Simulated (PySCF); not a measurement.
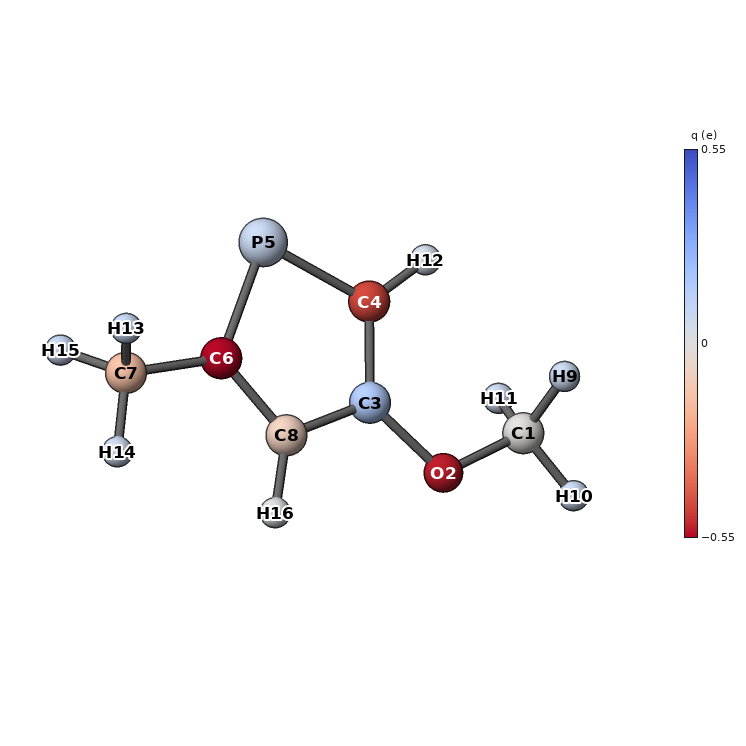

Atoms are coloured by their Mulliken charges. Charge −1, singlet. Computed geometry: GFN2-xTB optimisation. No frequency run is at hand to confirm it as a minimum. Method: PBE0/pcSseg-1, gas phase (PySCF 2.14.0).

Question: Which atom carries the highest charge (most positive or least negative)?

Answer: C3 (0.16 e).

Question: And the lowest?

Answer: C6 (−0.54 e).

Give the Mulliken charges atom by atom.

```json
{"atom": "C1", "value (e)": "−0.01"}
{"atom": "O2", "value (e)": "−0.52"}
{"atom": "C3", "value (e)": "0.16"}
{"atom": "C4", "value (e)": "−0.46"}
{"atom": "P5", "value (e)": "0.08"}
{"atom": "C6", "value (e)": "−0.54"}
{"atom": "C7", "value (e)": "−0.15"}
{"atom": "C8", "value (e)": "−0.08"}
{"atom": "H9", "value (e)": "0.07"}
{"atom": "H10", "value (e)": "0.08"}
{"atom": "H11", "value (e)": "0.07"}
{"atom": "H12", "value (e)": "0.05"}
{"atom": "H13", "value (e)": "0.09"}
{"atom": "H14", "value (e)": "0.07"}
{"atom": "H15", "value (e)": "0.09"}
{"atom": "H16", "value (e)": "0.01"}
```

Mulliken values depend strongly on the basis set and can even reverse the polarity of a bond. The geometry is semi-empirical. Around P such bond lengths and angles can be off by a tenth of an ångström or more and by several degrees, and values that hang on the shape move with them.

Time and hardware: the PBE0/pcSseg-1 NMR shielding run behind this (16 atoms in its input) took 30 s of wall time on one thread of Arm Neoverse V2, with a peak memory of 0.83 GiB. The host was shared with other jobs.
